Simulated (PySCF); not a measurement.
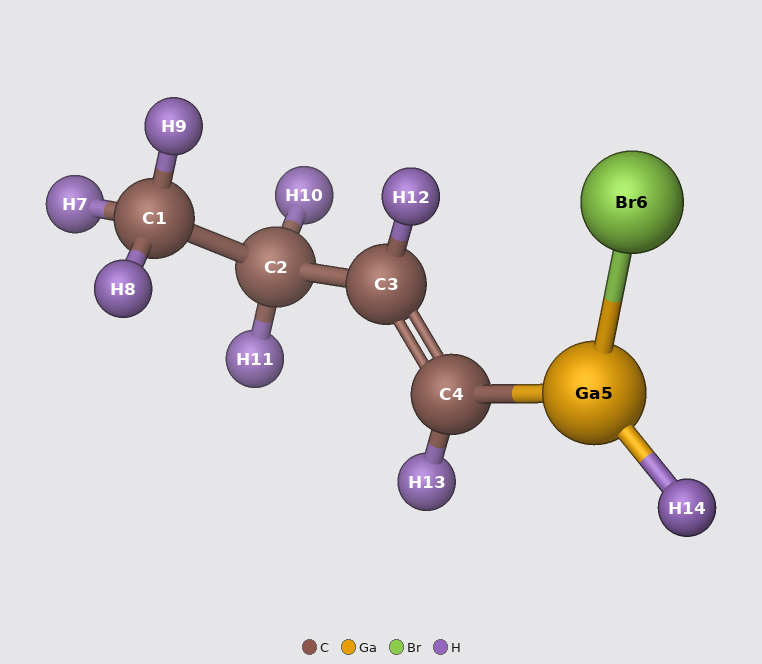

The geometry was computed by an optimisation with GFN2-xTB. No frequency run is at hand to confirm it as a minimum. Electric field gradients from the ground-state density, B3LYP/pcJ-1 (pcSseg-1 on Br) (pcSseg-1 on Ga) (PySCF 2.14.0), non-relativistic apart from any core potentials.

Give the largest field-gradient component, the quadrupole coupling constant and the asymmetry for 69Ga at Ga5 (Q = 171 mb), 79Br at Br6 (Q = 313 mb), 2H at H7 (Q = 2.86 mb), 2H at H8 (Q = 2.86 mb), 2H at H9 (Q = 2.86 mb), 2H at H10 (Q = 2.86 mb).

```tsv
atom	V_zz (a.u.)	e²qQ/h (MHz)	η
Ga5	3.076	123.6	0.67
Br6	3.537	260.1	0.41
H7	0.305	0.205	0.03
H8	0.302	0.203	0.03
H9	0.303	0.204	0.03
H10	0.290	0.195	0.02
```

The geometry is semi-empirical. Around Br, Ga such bond lengths and angles can be off by a tenth of an ångström or more and by several degrees, and values that hang on the shape move with them.

The PySCF run behind this (14 atoms in its input) took 1.8 min of wall time on one thread of Arm Neoverse V1, with a peak memory of 1.1 GiB. The host was shared with other jobs.
